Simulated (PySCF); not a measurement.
**C5H4F2N (doublet): density, localisation and related maps**

The calculation's input:

```
{"job": {"kind": "epr", "basis": "pcH-1"}, "charge": 0, "multiplicity": 2}
F      2.648152     1.000502     0.155341
C      1.908087    -0.091531     0.394413
F      2.569407    -1.198790     0.028265
N      0.584585    -0.027173     0.098259
C     -0.253966    -1.110114    -0.046366
C     -1.526349    -0.646183    -0.190519
C     -1.473993     0.771728    -0.118132
C     -0.171540     1.123537     0.068900
H      0.137114    -2.106982    -0.049759
H     -2.405316    -1.241146    -0.333974
H     -2.305818     1.441229    -0.201297
H      0.290836     2.084237     0.168841
```

Run with:

```sh
OMP_NUM_THREADS=1 python probes_run.py task.json out
```

Geometry: GFN2-xTB.

The calculation used PySCF 2.14.0, density-fitted response routines, UKS B3LYP, pcH-1 on C F H N, non-relativistic, mean-field spin-orbit, GIAO.

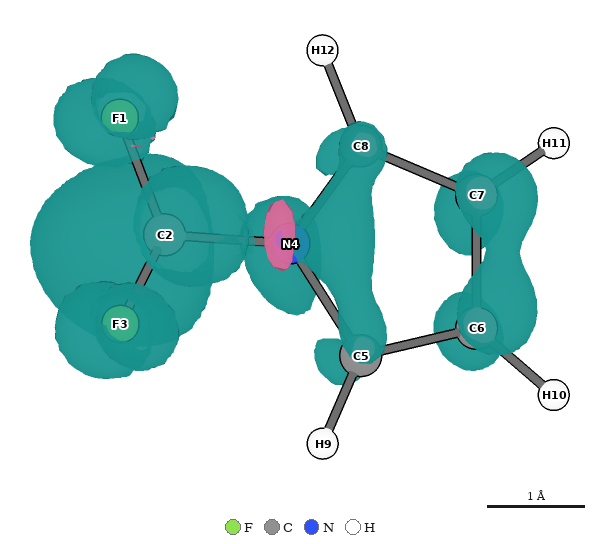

Figure 1. Isosurfaces of the spin density (α minus β) at +0.02 (teal) and −0.02 e/Å³ (pink), seen at a tilt.

Which atoms carry the spin?

The unpaired spin (1 electron) lies mostly on C2 (about 0.6), F1 (about 0.1), F3 (about 0.1) and N4 (about 0.1), in electrons by Hirshfeld's partition.

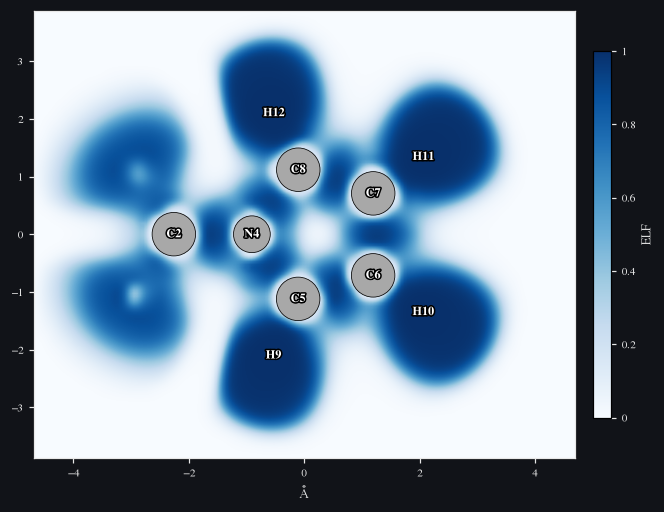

Figure 2. Electron localisation function on the plane of atoms C5, C6 and H10. Grey discs cover the atomic cores.

Describe what can be read from this map.

- The section cuts through C, N and H sites.
- C–N (1.36 Å): the ELF peaks at about 0.95 between the atoms, as expected for a covalent bond.
- C–C (1.36 Å): the ELF peaks at about 0.95 between the atoms, as expected for localised, covalent bonding.
- C–H (1.07 Å): the ELF climbs to about 1 towards the hydrogen, as it does in any bond to H; a covalent bond by its length.
- C–C (1.42 Å): the ELF peaks at about 0.95 between the atoms; a covalent bond.
- The ELF also peaks beside F3 and F1, away from the bonds: non-bonding electrons, paired or unpaired.

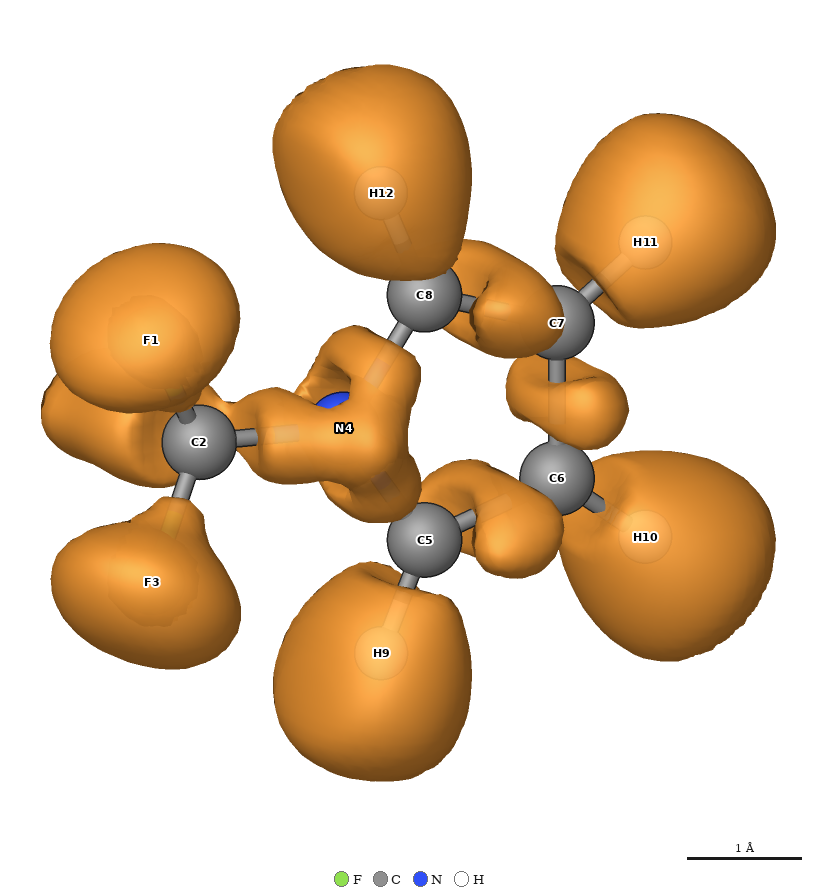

Figure 3. Isosurface of the ELF at 0.75 (orange), seen at a tilt. Core shells and regions of very low density are left out.

Where are the electrons localised?

The surface consists of three regions between bonded C–C atoms (shared pairs), one region between bonded C–N atoms (shared pairs), four regions around hydrogen nuclei and two regions on F in which the atom's valence shell and bonds are merged. Along the contacts the grid gives the following. C–F (1.34 Å): the ELF peaks at about 0.85 between the atoms; a polar covalent bond.

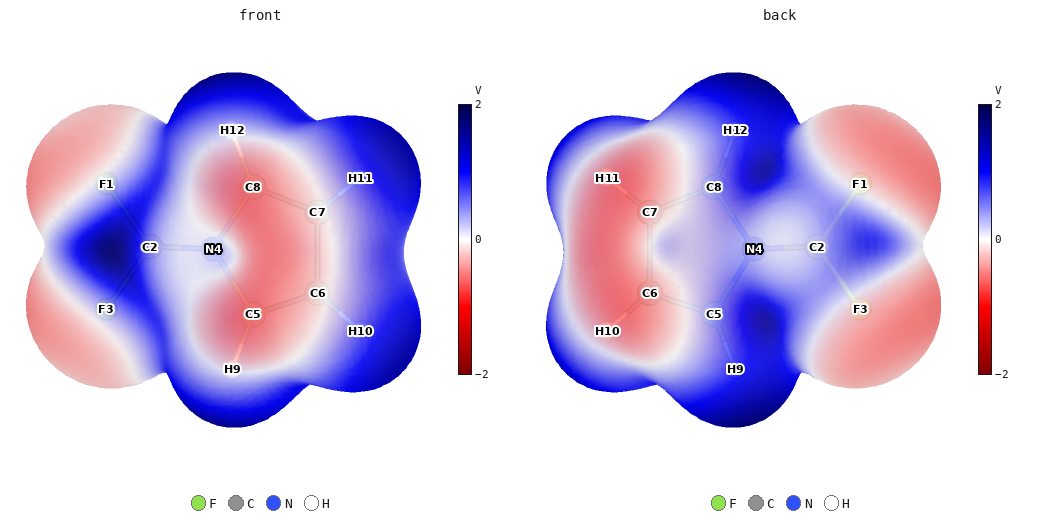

Figure 4. The molecular electrostatic potential painted on the density surface at 0.004 e/bohr³, seen from the front and from behind; the colour scale runs from red (negative) to blue (positive).

Where is the surface potential most negative and most positive?

The most negative region (about −0.6 V) lies over the π face of C5, C6, C7 and C8, the most positive (about +1.7 V) over C2, H9 and H12.

The PySCF run behind this (12 atoms in its input) needed 46 s (wall time) on one thread of Arm Neoverse V2, with a peak memory of 0.86 GiB. The host was shared with other jobs.
